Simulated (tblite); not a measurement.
# Frequency calculation, with input and output: CH6F2Si2

The run: frequency calculation of CH6F2Si2. Method and program: GFN2-xTB, R-SCC (tblite 0.8.0).

The geometry was optimised with GFN2-xTB.

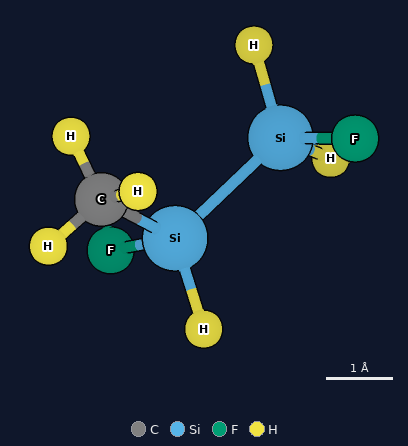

Figure 1. The structure as given in the input (ball-and-stick view, seen at a tilt).

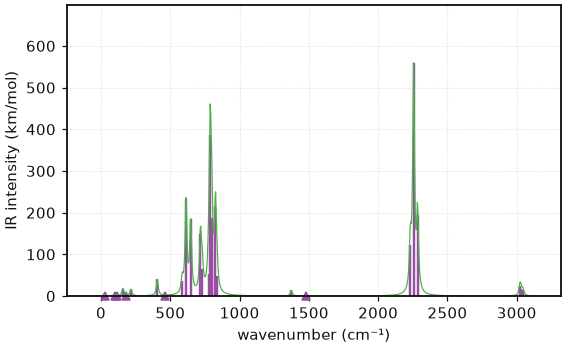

Figure 2. Harmonic infrared spectrum, unscaled: sticks (degenerate modes added up, dark ones marked on the axis) with a Lorentzian envelope of 16 cm⁻¹ full width, scaled to the tallest stick. 27 modes from 26 to 3045 cm⁻¹, none imaginary. The strongest line is at 2256 cm⁻¹ (559 km/mol).

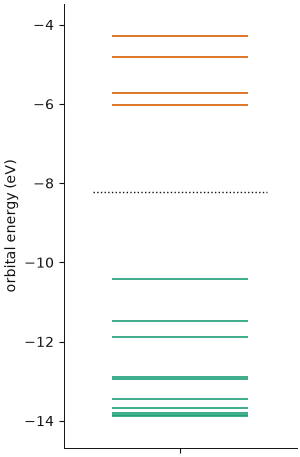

Figure 3. Orbital energies near the frontier; the dotted line parts filled from empty levels, and levels within 0.02 eV of each other stand side by side. Highest filled −10.42 eV, lowest empty −6.02 eV, 4.40 eV apart.

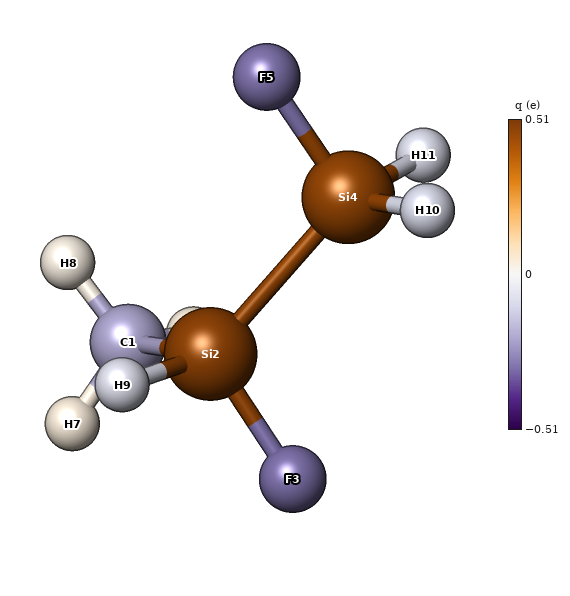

Figure 4. Mulliken charges, as the colour of each atom (ball-and-stick view, seen at a tilt; atoms are numbered from 1 in the order of the input). By element: C −0.21, Si +0.47 to +0.48, F −0.31 to −0.30 and H −0.09 to +0.04 e.

These pictures come from the run below.

Input (job.py)
```python
import json
import numpy as np
from tblite.interface import Calculator
from tblite.interface import symbols_to_numbers
from ase.data import atomic_masses

symbols = list(map(str, np.loadtxt("start.xyz", skiprows=2, usecols=0, dtype=str, ndmin=1)))
numbers = np.array(symbols_to_numbers(symbols))
positions = np.loadtxt("start.xyz", skiprows=2, usecols=(1, 2, 3), ndmin=2) / 0.5291772

xtb = Calculator("GFN2-xTB", numbers, positions, charge=0, uhf=0)
xtb.set("verbosity", 0)
xtb.set("accuracy", 0.01)
res = xtb.singlepoint()
h = 0.005  # bohr
n = positions.size
H, D = np.zeros((n, n)), np.zeros((n, 3))
for a in range(n):
    g, d = [], []
    for sign in (1, -1):
        x = positions.ravel().copy()
        x[a] += sign * h
        xtb.update(x.reshape(-1, 3))
        y = xtb.singlepoint()
        g.append(y.get('gradient').ravel())
        d.append(y.get('dipole'))
    H[a], D[a] = (g[0] - g[1]) / (2 * h), (d[0] - d[1]) / (2 * h)
mass = np.repeat(atomic_masses[numbers], 3)
H = (H + H.T) / 2 / np.sqrt(np.outer(mass, mass))
# project out translations and rotations
com = positions - atomic_masses[numbers] @ positions / atomic_masses[numbers].sum()
T = [np.tile(v, len(numbers)) for v in np.eye(3)] + [np.cross(com, v).ravel() for v in np.eye(3)]
U, sv, _ = np.linalg.svd((np.array(T) * np.sqrt(mass)).T)
Q = U[:, (sv > 1e-3 * sv.max()).sum():]
w, V = np.linalg.eigh(Q.T @ H @ Q)
freq = np.sign(w) * np.sqrt(np.abs(w)) * 5140.487
inten = (((Q @ V).T / np.sqrt(mass)) @ D) ** 2
inten = inten.sum(axis=1) * 974.88
print(f"E = {res.get('energy'):.8f} Eh, max gradient {np.abs(res.get('gradient')).max():.2e} Eh/bohr")
print("mode   frequency/cm^-1   IR/(km/mol)")
for i, (v, s) in enumerate(zip(freq, inten), 1):
    print(f"{i:4d} {v:14.2f} {s:14.3f}")
zpe = freq[freq > 0].sum() / 2 / 219474.63
print(f"imaginary modes: {(freq < -10).sum()}, zero-point energy {zpe:.6f} Eh = {zpe * 627.5095:.4f} kcal/mol")
out = {k: np.asarray(res.get(k)).tolist() for k in ("energy", "gradient", "charges", "dipole", "orbital-energies", "orbital-occupations")}
out.update(symbols=symbols, positions=(positions * 0.529177210903).tolist(), frequencies=freq.tolist(), intensities=inten.tolist(), zpe=zpe)
json.dump(out, open("results.json", "w"))
```

File start.xyz
```
11

C     -1.175457    -0.884129     0.968117
Si     0.420024     0.110718     0.704543
F      1.635525    -0.895788     1.092852
Si     0.804170     0.733514    -1.476011
F     -0.228187     1.938090    -1.790792
H     -1.211306    -1.751511     0.312760
H     -1.248571    -1.246867     1.990292
H     -2.058356    -0.284724     0.766740
H      0.541084     1.140923     1.738752
H      2.103608     1.329722    -1.774128
H      0.482667    -0.246947    -2.512725
```

Launch command:
```bash
python job.py
```

Log
```
E = -18.24465601 Eh, max gradient 1.21e-05 Eh/bohr
mode   frequency/cm^-1   IR/(km/mol)
   1          25.64          3.937
   2         101.20          2.495
   3         115.27          2.517
   4         157.91         18.106
   5         178.21          4.803
   6         216.26         16.217
   7         406.36         40.668
   8         462.91          0.156
   9         586.09         37.205
  10         613.46        231.735
  11         647.11        183.701
  12         717.74        148.026
  13         730.20         66.073
  14         777.41         53.804
  15         788.22        387.284
  16         799.05        187.801
  17         825.89        212.483
  18         836.13         47.768
  19        1373.53         13.563
  20        1478.49          0.378
  21        1479.26          1.696
  22        2232.51        121.316
  23        2255.97        559.413
  24        2284.80        193.840
  25        3023.04         24.947
  26        3031.09         15.778
  27        3045.19         15.094
imaginary modes: 0, zero-point energy 0.066497 Eh = 41.7276 kcal/mol
```

Results in brief

```csv
quantity,value
outcome,converged
total energy,−18.244656 hartree
basis functions,36
largest force,0.001 eV/Å
HOMO,−10.42 eV
LUMO,−6.02 eV
zero-point energy,0.066497 hartree
dipole moment,0.83 D
"wavenumbers, lowest and highest",26 and 3045 cm⁻¹
hardware,"1 thread of Intel Xeon @ 2.50GHz (Skylake/Cascade Lake), 189 GiB of memory available, shared host"
wall time,1.4 s
peak memory,0.068 GiB
```
